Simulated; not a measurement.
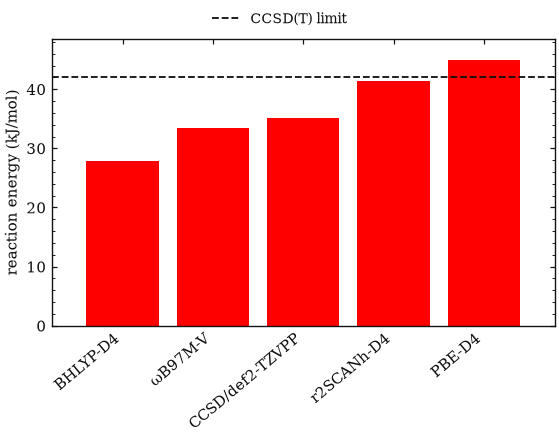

Electronic reaction energy of CH₅BClGa (B[CH](Cl)[GaH2]) + SiH₄ ([SiH4]) → CH₆BClSi (BC([SiH3])Cl) + GaH₃ ([GaH3]) (SMILES in brackets) at several levels (functionals in def2-TZVPP unless a basis is named), isolated molecules at PBE0-D4 triple-zeta geometries, minima by their frequencies, no zero-point or thermal terms. The line is frozen-core CCSD(T) at the basis limit (MP2 extrapolated from triple and quadruple zeta, plus CCSD(T) less MP2 in a smaller set). The distance of CCSD/def2-TZVPP to the limit includes basis error.

Q: What range do the values span, the line included?

A: From 27.8 kJ/mol (BHLYP-D4) to 44.9 kJ/mol (PBE-D4).

Q: What do zero-point energy and temperature add?

A: Zero-point change −3.6 kJ/mol; at 298.15 K and 1 bar the CCSD(T) limit plus thermal terms gives an enthalpy of reaction of 38.9 and a free energy of 35.4 kJ/mol (harmonic PBE0-D4 modes, ideal gas).

Caveats: no scalar relativity up to krypton; outer-core shells are correlated without core-valence functions, which makes the correlated values less sure.
